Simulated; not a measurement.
# 2H-CrOSe monolayer in a perpendicular field

Aim: how the 2H-CrOSe monolayer screens a field along its normal, and what the field does to its bands. A positive field points along +c.

Method: plane-wave DFT, PBE-D3(BJ), built-in PAW (set soft_1); PAW set soft_1.

## (1) Set-up

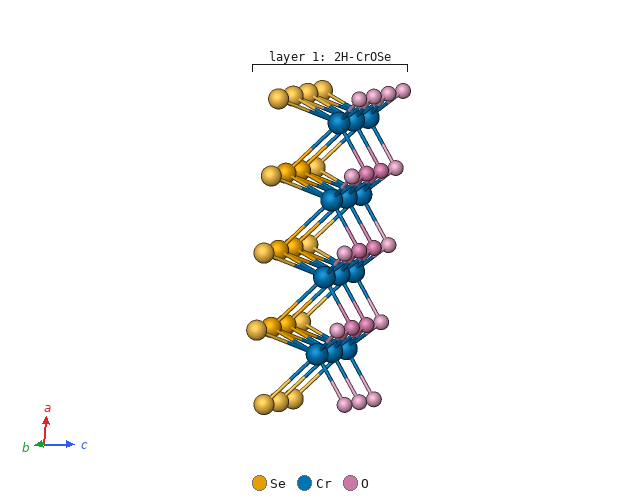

The cell as given, from the side, with the c axis across the page (selenium orange, chromium blue, oxygen pink). 3×2×1 cells are drawn. Some periodic images of atoms are drawn too.

The cell holds 3 atoms: 1 Se, 1 Cr and 1 O. Cell: a = 2.927 Å, b = 2.927 Å, c = 36.437 Å, α = 90.0°, β = 90.0°, γ = 120.0°. Vacuum lies along c.

## (2) Relaxation

The starting cell is a guess, so the in-plane lattice and the atoms are relaxed first, with the slab cut off from its images along the normal.

File input.yaml:

```yaml
crystal:
  lattice:
    - [2.926782, 0.0, 0.0]
    - [-1.463391, 2.5346675633, 0.0]
    - [0.0, 0.0, 36.4374756385]
  atoms:
    - { symbol: Se, position: [0.3333333333, 0.6666666667, 0.4624359867] }
    - { symbol: Cr, position: [0.0, 0.0, 0.511915582] }
    - { symbol: O, position: [0.3333333333, 0.6666666667, 0.5375640133] }
  periodic: [true, true, false]
kpoints:
  mp_grid: { grid: [12, 12, 1] }
hamiltonian:
  xc: pbe
  dispersion: d3bj
  pseudopotentials: { kind: paw, paw: { folder: soft_1 } }
scf:
  occupations: { method: fermi_dirac, width: 0.05 }
  convergence: { dr2_threshold: 1.0e-09 }
relax:
  f_tol: 0.004
  max_steps: 90
  cell: {}
output:
  write_potential: true
  write_density: true
  volumetric_format: npy
```

Started as:

```sh
> dft run input.yaml --threads 2 --pin off --max-ram 3072MiB --backend cpu --events-out ev --progress --plain --runs-dir out
```

Numbers of over 12 decimals in the logs are rounded to 6 here.

What it wrote:

```text
Warning: relax.cell: scf.convergence.dr2_threshold = 1e-9 eV is looser than the 1.84907497891e-10 eV advised for a relaxation that steers and ends on the stress (1e-10 eV for each atom of the cell: 3, times the square of relax.cell.stress_2d_tol = 0.05 N/m over 12.7 Å (the atoms' height at the walk's start and 5 Å past either face), 3.925e-2 GPa, over a crystal's default 0.05). What an SCF threshold leaves in a stress goes as its square root, and in the free energy as the threshold itself, and one threshold admits the most on a small cell: [figures from the program's tests cut] Set scf.convergence.dr2_threshold to 1.84907497891e-10 eV or tighter. [rest of the remark cut]
Engine: dft, x86_64-unknown-linux-gnu
Pseudopotentials: kind: paw
Pseudopotential: Se, paw, valence charge 16, recommended cutoff 420 eV (normal), soft_1/Se.paw
Pseudopotential: Cr, paw, valence charge 14, recommended cutoff 420 eV (normal), soft_1/Cr.paw
Pseudopotential: O, paw, valence charge 6, recommended cutoff 420 eV (normal), soft_1/O.paw
Functional definition: PBE
  parameter kappa = 0.804
  parameter beta = 0.066725
  exchange = pbe_x(kappa = kappa, mu = beta*pi^2/3)
  correlation = pbe_c(beta = beta)
Crystal: 3 atoms, lattice volume = 270.308 Å³
Basis set: ecut = 420 eV, 5221 PW (Γ), exchange–correlation on 40×40×500 points (8 copies of the dense FFT grid, shifted against one another)
Bands: 22, of which v1, the nominal top of the filled ones, is band 18 counted from 1 (17 counted from 0)
Symmetry: 6 space group operations
Space group: P3m1 (ITA 156), of the structure as read, at distance tolerance 6.5e-5 Å
k-points: 19 of 144 (time reversal used)
Non-local potential: Se, projectors of the file, l = 0: 2, l = 1: 2, l = 2: 3, l = 3: 1
Non-local potential: Cr, projectors of the file, l = 0: 3, l = 1: 2, l = 2: 3, l = 3: 1
Non-local potential: O, projectors of the file, l = 0: 2, l = 1: 2, l = 2: 1
PAW form: soft (Blöchl's): semilocal exchange-correlation on the pseudo side does not see the compensation charge
PAW one-centre angular grid: Se, 590 points (default); XC on 64 Gauss nodes
PAW one-centre angular grid: Cr, 590 points (default); XC on 64 Gauss nodes
PAW one-centre angular grid: O, 110 points (default); XC on 64 Gauss nodes
Initial density: superposition of atomic densities (neutral atoms: chi_scale 0, normalization atom)
Initial wavefunctions: pseudopotential atomic-orbital guess
Functional: x = pbe(κ = 0.804, μ = 0.219515), c = pbe(β = 0.066725)
SCF iter   1: F=—  HF=-9420.304542 eV  |F-HF|=—  |Δ(HF+E_count)|=         —  Δρ=9.93e-2  dr2=2.90e1  ethr=3.10e-3  ⟨swp⟩=13.8  Hψ=3038  notcnv=0
preconditioner: auto → Resta (q_TF=auto, 1.950 Å⁻¹)  ε∞=2.1  [insulator: Δε(μ)=0.806 eV  Ē_g=8.757 eV  σ=0.050 eV  W_gap=1.00  n_scr=22 (ndim 8)  ℏωp=9.0 eV  f_vac=0.819  D(μ)=0.00/eV (n_scr^D=0)  ε∞_Penn≈2.1  vacuum switching on, ρ_ref=5.6e-3 e/Å³]
SCF iter   2: F=—  HF=-9435.064911 eV  |F-HF|=—  |Δ(HF+E_count)|=    1.48e1  Δρ=2.68e-1  dr2=2.42e2  ethr=3.10e-3  ⟨swp⟩=5.4  Hψ=1678  notcnv=0  recentre
preconditioner: auto → LDOS  [metal: Δε(μ)=0.081 eV  Ē_g=7.877 eV  σ=0.050 eV  W_gap=0.38  n_scr=22 (ndim 8)  ℏωp=9.6 eV  f_vac=0.823  D(μ)=2.41/eV (n_scr^D=14)  β→1.0]
SCF iter   3: F=—  HF=-9416.782312 eV  |F-HF|=—  |Δ(HF+E_count)|=    1.83e1  Δρ=5.54e-2  dr2=1.00e1  ethr=3.10e-3  ⟨swp⟩=5.0  Hψ=1457  notcnv=0
SCF iter   4: F=—  HF=-9415.344141 eV  |F-HF|=—  |Δ(HF+E_count)|=    1.44e0  Δρ=1.88e-2  dr2=3.51e0  ethr=3.10e-3  ⟨swp⟩=4.1  Hψ=1097  notcnv=0
SCF iter   5: F=—  HF=-9415.134771 eV  |F-HF|=—  |Δ(HF+E_count)|=   2.09e-1  Δρ=6.89e-3  dr2=2.49e-1  ethr=3.10e-3  ⟨swp⟩=2.7  Hψ=755  notcnv=0
SCF iter   6: F=—  HF=-9415.139037 eV  |F-HF|=—  |Δ(HF+E_count)|=   4.27e-3  Δρ=7.87e-3  dr2=2.60e-1  ethr=6.93e-4  ⟨swp⟩=3.2  Hψ=1039  notcnv=0
SCF iter   7: F=—  HF=-9415.118787 eV  |F-HF|=—  |Δ(HF+E_count)|=   2.02e-2  Δρ=4.47e-3  dr2=9.05e-2  ethr=6.93e-4  ⟨swp⟩=2.4  Hψ=618  notcnv=0
SCF iter   8: F=—  HF=-9415.109447 eV  |F-HF|=—  |Δ(HF+E_count)|=   9.34e-3  Δρ=1.68e-3  dr2=1.23e-2  ethr=2.51e-4  ⟨swp⟩=2.8  Hψ=652  notcnv=0
SCF iter   9: F=—  HF=-9415.108342 eV  |F-HF|=—  |Δ(HF+E_count)|=   1.11e-3  Δρ=3.29e-4  dr2=4.79e-4  ethr=3.41e-5  ⟨swp⟩=2.3  Hψ=687  notcnv=0
SCF iter  10: F=—  HF=-9415.108310 eV  |F-HF|=—  |Δ(HF+E_count)|=   3.17e-5  Δρ=5.80e-5  dr2=2.93e-5  ethr=1.33e-6  ⟨swp⟩=2.6  Hψ=745  notcnv=0
SCF iter  11: F=—  HF=-9415.108335 eV  |F-HF|=—  |Δ(HF+E_count)|=   2.53e-5  Δρ=4.72e-5  dr2=9.04e-6  ethr=8.13e-8  ⟨swp⟩=3.2  Hψ=741  notcnv=0
SCF iter  12: F=—  HF=-9415.108337 eV  |F-HF|=—  |Δ(HF+E_count)|=   1.36e-6  Δρ=9.80e-6  dr2=1.57e-7  ethr=2.51e-8  ⟨swp⟩=2.7  Hψ=599  notcnv=0
SCF iter  13: F=—  HF=-9415.108318 eV  |F-HF|=—  |Δ(HF+E_count)|=   1.88e-5  Δρ=4.41e-6  dr2=1.17e-7  ethr=4.35e-10  ⟨swp⟩=3.8  Hψ=1000  notcnv=0
SCF iter  14: F=-9415.108318 eV  HF=-9415.108318 eV  |F-HF|=2.65e-8  |Δ(HF+E_count)|=   1.42e-8  Δρ=6.23e-7  dr2=7.07e-10  ethr=2.78e-12  ⟨swp⟩=12.9  Hψ=4126  notcnv=0
SCF 1 converged in 14 iterations: F = -9415.108318 eV  dr2 = 7.07e-10
  greatest PAW one-centre occupation: 1.000 electrons in one spin orbital (limit 2), on the Cr atom at site 1 (counted from 0), in its partial waves of l = 0
relax step   1: F+E_penalty+E_count = -9415.10831795 eV  Δ(F+E_penalty+E_count) = +0.000e0 eV  max|allowed force component| = 7.120e-1 eV/Å  Δτ_max = 0.0000 Å  P = -1.102 N/m  Ω = 270.308 Å³  fix = [c, alpha, beta]  reactions: c -0.000 N/m  (14 SCF iters, accepted)
Crystal: 3 atoms, lattice volume = 268.615 Å³
Basis set: ecut = 420 eV, 5197 PW (Γ), exchange–correlation on 40×40×500 points (8 copies of the dense FFT grid, shifted against one another)
Initial density: handed on by an earlier stage of this run
Initial wavefunctions: those handed on with the density
iter 1 solved again at ethr=3.25e-5 eV; its pass at ethr=3.10e-3 eV (dr2=1.17e-2 eV) is discarded
SCF iter   1: F=—  HF=-9415.131581 eV  |F-HF|=—  |Δ(HF+E_count)|=         —  Δρ=1.51e-3  dr2=1.17e-2  ethr=3.25e-5  ⟨swp⟩=2.5  Hψ=2939  notcnv=0
preconditioner: auto → LDOS  [metal: Δε(μ)=0.036 eV  Ē_g=8.179 eV  σ=0.050 eV  W_gap=0.18  n_scr=22 (ndim 8)  ℏωp=9.6 eV  f_vac=0.829  D(μ)=1.93/eV (n_scr^D=12)  β→1.0]
SCF iter   2: F=—  HF=-9415.130949 eV  |F-HF|=—  |Δ(HF+E_count)|=   6.32e-4  Δρ=1.08e-3  dr2=7.49e-3  ethr=3.25e-5  ⟨swp⟩=3.2  Hψ=891  notcnv=0
SCF iter   3: F=—  HF=-9415.130281 eV  |F-HF|=—  |Δ(HF+E_count)|=   6.68e-4  Δρ=1.79e-4  dr2=1.06e-4  ethr=2.08e-5  ⟨swp⟩=2.8  Hψ=693  notcnv=0
[...]
Crystal: 3 atoms, lattice volume = 266.281 Å³
Basis set: ecut = 420 eV, 5185 PW (Γ), exchange–correlation on 40×40×500 points (8 copies of the dense FFT grid, shifted against one another)
iter 1 solved again at ethr=4.92e-5 eV; its pass at ethr=3.10e-3 eV (dr2=1.77e-2 eV) is discarded
SCF iter   1: F=—  HF=-9415.141839 eV  |F-HF|=—  |Δ(HF+E_count)|=         —  Δρ=1.99e-3  dr2=1.77e-2  ethr=4.92e-5  ⟨swp⟩=2.0  Hψ=3223  notcnv=0
preconditioner: auto → LDOS  [metal: Δε(μ)=0.084 eV  Ē_g=8.213 eV  σ=0.050 eV  W_gap=0.40  n_scr=22 (ndim 8)  ℏωp=9.7 eV  f_vac=0.829  D(μ)=1.43/eV (n_scr^D=10)  β→1.0]
SCF iter   2: F=—  HF=-9415.141564 eV  |F-HF|=—  |Δ(HF+E_count)|=   2.75e-4  Δρ=2.01e-3  dr2=2.03e-2  ethr=4.90e-5  ⟨swp⟩=2.5  Hψ=783  notcnv=0
SCF iter   3: F=—  HF=-9415.139005 eV  |F-HF|=—  |Δ(HF+E_count)|=   2.56e-3  Δρ=4.08e-4  dr2=4.43e-4  ethr=4.90e-5  ⟨swp⟩=2.8  Hψ=710  notcnv=0
SCF iter   4: F=—  HF=-9415.138933 eV  |F-HF|=—  |Δ(HF+E_count)|=   7.25e-5  Δρ=1.18e-4  dr2=9.86e-5  ethr=1.23e-6  ⟨swp⟩=3.2  Hψ=787  notcnv=0
SCF iter   5: F=—  HF=-9415.138962 eV  |F-HF|=—  |Δ(HF+E_count)|=   2.89e-5  Δρ=5.14e-5  dr2=1.23e-5  ethr=2.74e-7  ⟨swp⟩=2.6  Hψ=597  notcnv=0
SCF iter   6: F=—  HF=-9415.138967 eV  |F-HF|=—  |Δ(HF+E_count)|=   5.29e-6  Δρ=1.54e-5  dr2=4.36e-7  ethr=3.40e-8  ⟨swp⟩=2.9  Hψ=665  notcnv=0
SCF iter   7: F=—  HF=-9415.138964 eV  |F-HF|=—  |Δ(HF+E_count)|=   2.86e-6  Δρ=5.60e-6  dr2=9.38e-8  ethr=1.21e-9  ⟨swp⟩=3.2  Hψ=888  notcnv=0
SCF iter   8: F=—  HF=-9415.138964 eV  |F-HF|=—  |Δ(HF+E_count)|=   1.95e-7  Δρ=1.43e-6  dr2=5.67e-9  ethr=2.60e-10  ⟨swp⟩=3.3  Hψ=787  notcnv=0
SCF iter   9: F=-9415.138964 eV  HF=-9415.138964 eV  |F-HF|=4.33e-8  |Δ(HF+E_count)|=   8.28e-9  Δρ=4.03e-7  dr2=1.89e-10  ethr=2.78e-12  ⟨swp⟩=12.8  Hψ=3384  notcnv=0
SCF 3 converged in 9 iterations: F = -9415.138964 eV  dr2 = 1.89e-10
relax step   3: F+E_penalty+E_count = -9415.13896428 eV  Δ(F+E_penalty+E_count) = -8.680e-3 eV  max|allowed force component| = 9.971e-2 eV/Å  Δτ_max = 0.0239 Å  P = +0.606 N/m  Ω = 266.281 Å³  energy of the carried Pulay correction = +8.164e-4 eV  fix = [c, alpha, beta]  reactions: c +0.000 N/m  (9 SCF iters, accepted)
[...]
relax step   4: F+E_penalty+E_count = -9415.13963628 eV  Δ(F+E_penalty+E_count) = -6.720e-4 eV  max|allowed force component| = 1.337e-2 eV/Å  Δτ_max = 0.0046 Å  P = -0.039 N/m  Ω = 267.465 Å³  energy of the carried Pulay correction = +5.751e-4 eV  fix = [c, alpha, beta]  reactions: c -0.000 N/m  (8 SCF iters, accepted)
[...]
relax step   5: F+E_penalty+E_count = -9415.13965217 eV  Δ(F+E_penalty+E_count) = -1.588e-5 eV  max|allowed force component| = 2.423e-4 eV/Å  Δτ_max = 0.0007 Å  P = -0.002 N/m  Ω = 267.432 Å³  energy of the carried Pulay correction = +5.819e-4 eV  fix = [c, alpha, beta]  reactions: c -0.000 N/m  (6 SCF iters, accepted)
Initial wavefunctions: pseudopotential atomic-orbital guess (no wavefunctions were taken with the density)
iter 1 solved again at ethr=1.92e-6 eV; its pass at ethr=3.10e-3 eV (dr2=6.90e-4 eV) is discarded
SCF iter   1: F=—  HF=-9415.139072 eV  |F-HF|=—  |Δ(HF+E_count)|=         —  Δρ=2.17e-5  dr2=2.52e-7  ethr=1.92e-6  ⟨swp⟩=5.4  Hψ=4716  notcnv=0
eigensolver tolerance schedule: the retry pair's looser diagonalisation over-reported the residual by 2739.85 of it (diagonalisation noise at an unbounded share of the residual, at the tolerance the schedule requests for it); recorded, not acted on — ethr = c·dr2/N_el stays at c = 1.0e-1
SCF iter   2: F=—  HF=-9415.139078 eV  |F-HF|=—  |Δ(HF+E_count)|=   6.13e-6  Δρ=2.20e-5  dr2=1.14e-6  ethr=7.00e-10  ⟨swp⟩=4.9  Hψ=1341  notcnv=0
SCF iter   3: F=—  HF=-9415.139078 eV  |F-HF|=—  |Δ(HF+E_count)|=   4.05e-7  Δρ=6.08e-6  dr2=1.14e-7  ethr=7.00e-10  ⟨swp⟩=2.8  Hψ=695  notcnv=0
SCF iter   4: F=—  HF=-9415.139078 eV  |F-HF|=—  |Δ(HF+E_count)|=   3.51e-7  Δρ=3.68e-6  dr2=7.64e-8  ethr=3.18e-10  ⟨swp⟩=2.8  Hψ=610  notcnv=0
SCF iter   5: F=—  HF=-9415.139078 eV  |F-HF|=—  |Δ(HF+E_count)|=   3.30e-8  Δρ=1.88e-6  dr2=1.16e-8  ethr=2.12e-10  ⟨swp⟩=1.6  Hψ=462  notcnv=0
SCF iter   6: F=-9415.139078 eV  HF=-9415.139078 eV  |F-HF|=6.34e-9  |Δ(HF+E_count)|=   1.25e-9  Δρ=3.22e-7  dr2=3.40e-10  ethr=2.78e-12  ⟨swp⟩=13.4  Hψ=3829  notcnv=0
SCF 6 converged in 6 iterations: F = -9415.139078 eV  dr2 = 3.40e-10
relax step   6: F+E_penalty+E_count = -9415.13907805 eV  Δ(F+E_penalty+E_count) = +5.741e-4 eV  max|allowed force component| = 3.370e-4 eV/Å  Δτ_max = 0.0000 Å  P = -0.014 N/m  Ω = 267.432 Å³  fix = [c, alpha, beta]  reactions: c -0.000 N/m  stress off target by 1.37e-2 N/m on what of the cell is left free  SCF on the basis re-selected at this cell (its energy is not comparable with the rows above)  (6 SCF iters)
basis re-selected at this cell: Δ(F+E_penalty+E_count) = +5.741e-4 eV, ΔP = -0.012 N/m vs the last step (what re-selecting the basis moved, of the pressure what is left beyond the Pulay correction that the steps carried, after the strain that the cell walked since its last selection, with what the two solves' SCF thresholds leave and, on support functions, any second-order correction that the steps lacked; it is no m [...]
SCF converged after 6 iterations
Free energy (F): -9415.139078 eV
Harris-Foulkes:  -9415.139078 eV  (|F-HF|=6.34e-9)
Internal energy: -9415.126720 eV  (E = F + TS)
E sigma→0 (E₀):  -9415.132899 eV
Entropy (-TS):   -0.012358 eV (-4.119 meV/atom)
Fermi energy:    -5.189847 eV
--- Per-component energies (eV) ---
  E_band       = -1206.353184
  E_kinetic    = 581.770540
  E_local      = -128306.294439  (includes V_loc(G=0)·N_el)
  E_nonlocal   = -260.518553
  E_hartree    = 63803.411971
  E_xc         = -273.130074
  E_vxc        = -329.979617  (∫ρ·V_xc dr)
  E_paw        = -3509.471143  (= ΣΔE_a)
  E_vpaw       = -498.157377  (= ΣTr[D̂ρ^β])
  E_aug_tail   = 0.001381  (compensation charges beyond the density's cutoff)
  E_ewald      = 58549.746954
  E_disp       = -0.643357  (pairwise vdW)
  E_smearing   = -0.012358  (= −TS)
  E_closure    = -0.000000  (closes the sum)
  Σ components = -9415.139078   (vs F -9415.139078, Δ=0.00e0)
--- Forces (eV/Å), atoms counted from 1 ---
  atom   1  Se    -0.00000000    -0.00000000    -0.00033747
  atom   2  Cr     0.00000000     0.00000000     0.00019117
  atom   3  O      0.00000000    -0.00000000     0.00014485
  max |Σ_I F_I| component: 1.45e-6 eV/Å
--- 2D stress c σ (N/m, compression-positive) ---
       -0.013694       0.000000      -0.000000
       -0.000000      -0.013694      -0.000000
       -0.000000      -0.000000      -0.000000
  P = ½ c Tr σ = -0.0137 N/m
--- Band table (eV; the first three rows and the last of 19) ---
  k-point 0: bands = [... 14 lower, -9.2090, -6.5843, -6.5843, -4.9748, -3.6005, -3.6005, -2.1256, -2.1256]
  k-point 1: bands = [... 14 lower, -9.0652, -6.7884, -6.6597, -5.0828, -3.6650, -3.5744, -2.8480, -2.2931]
  k-point 2: bands = [... 14 lower, -8.7890, -7.5478, -6.8194, -5.4426, -4.1564, -3.6191, -3.5398, -2.5887]
  k-point 18: bands = [... 14 lower, -10.0369, -9.5995, -7.7844, -6.3786, -5.2384, -4.1307, -3.6802, -3.0395]
  the weakly bound empty levels are not read free of the cell's end (no_gap_told)
--- Relaxed structure (5 steps of the walk, 5 accepted, 1 SCFs on fresh bases) ---
  F+E_penalty+E_count = -9415.13907805 eV   max|allowed force component| = 3.370e-4 eV/Å   (the final SCF, on the basis selected at the relaxed cell)
  cell:  # Å, volume = 267.4317 Å³
    - [2.911166, 0, 0]
    - [-1.455583, 2.521144, 0]
    - [0, 0, 36.4374756385]
  atoms:
    - { symbol: Se, position: [0.333333, 0.666667, 0.463356] }
    - { symbol: Cr, position: [-1.5873085238664787e-18, -3.7007434155248937e-17, 0.510767] }
    - { symbol: O, position: [0.333333, 0.666667, 0.537792] }
```

The job ended after 26 s (2 threads of Intel Xeon Platinum 8488C (Sapphire Rapids), shared host; peak memory 0.57 GiB).

This run has no spin polarisation, although Cr can carry a moment.

Relaxation path:

| step | energy less that of the first step (eV) | largest force component (eV/Å) | volume (Å³) |
| --- | --- | --- | --- |
| 1 | 0.0000 | 0.7120 | 270.31 |
| 2 | -0.0220 | 0.4852 | 268.61 |
| 3 | -0.0306 | 0.0997 | 266.28 |
| 4 | -0.0313 | 0.0134 | 267.47 |
| 5 | -0.0313 | 0.0002 | 267.43 |
| 6* | -0.0308 | 0.0003 | 267.43 |

Relaxation steps marked * repeat the geometry before them on a plane-wave basis chosen anew for their cell, so energy and pressure can jump there.

The run keeps the 6 symmetry operations that it works with, so distortions that break them were not tested.

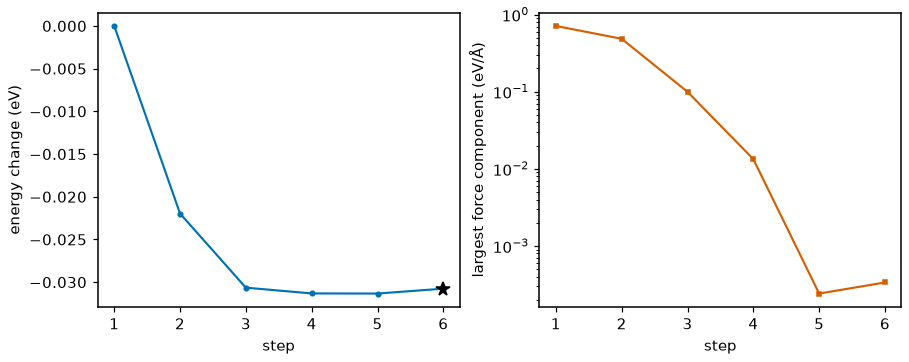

Energy and largest force along the relaxation. Stars mark steps on a basis chosen anew.

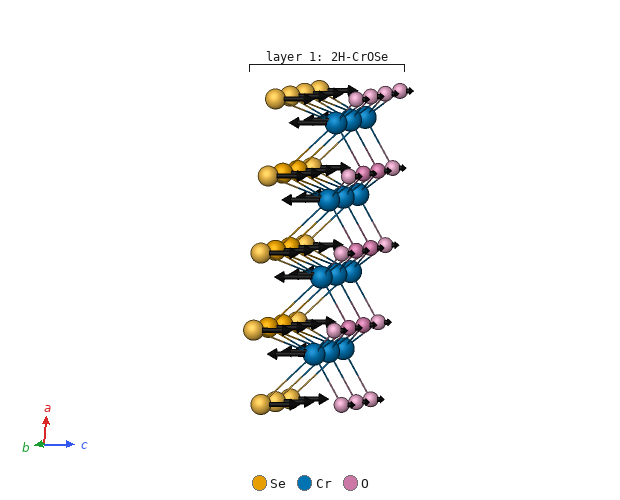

Displacements in the relaxation, exaggerated, measured against the changing cell; the longest in the cell stands for 0.04 Å. 3×2×1 cells are drawn. Some periodic images of atoms are drawn too.

| cell as run | before | after | change |
| --- | --- | --- | --- |
| a (Å) | 2.927 | 2.911 | -0.5 % |
| b (Å) | 2.927 | 2.911 | -0.5 % |

The atoms that moved most (Å, along periodic axes as changes of fractional coordinates times the final cell, across vacuum about the mean position):

| atom | dx | dy | dz | length |
| --- | --- | --- | --- | --- |
| Cr2 | 0.000 | 0.000 | -0.042 | 0.042 |
| Se1 | 0.000 | 0.000 | 0.034 | 0.034 |
| O3 | 0.000 | 0.000 | 0.008 | 0.008 |

The relaxed structure:

```xyz
3
Lattice="2.9112 0.0000 0.0000 -1.4556 2.5211 0.0000 0.0000 0.0000 36.4375" Properties=species:S:1:pos:R:3
Se    0.0000    1.6808   16.8835
Cr    0.0000    0.0000   18.6111
O     0.0000    1.6808   19.5958
```

This step gave:

```
energy at zero smearing : -9415.1329 eV
```

The lattice constant a goes from 2.927 to 2.911 Å.

(Continued in part 2 of 2.)

[Logs are printed without paths, hosts, clocks, repeated set-up lines and the standing remarks that a program may print on its own settings, such as how far it seeks lower states.]

[Hosts, paths, dates, database ids (printed as entryN), source tags and the programs' standing remarks are cut or masked in the printed files.]

[Maps of the electrostatic potential energy from the program leave out the sawtooth potential of an applied field or a dipole correction, so their vacuum need not be flat; planar profiles and work functions include it.]
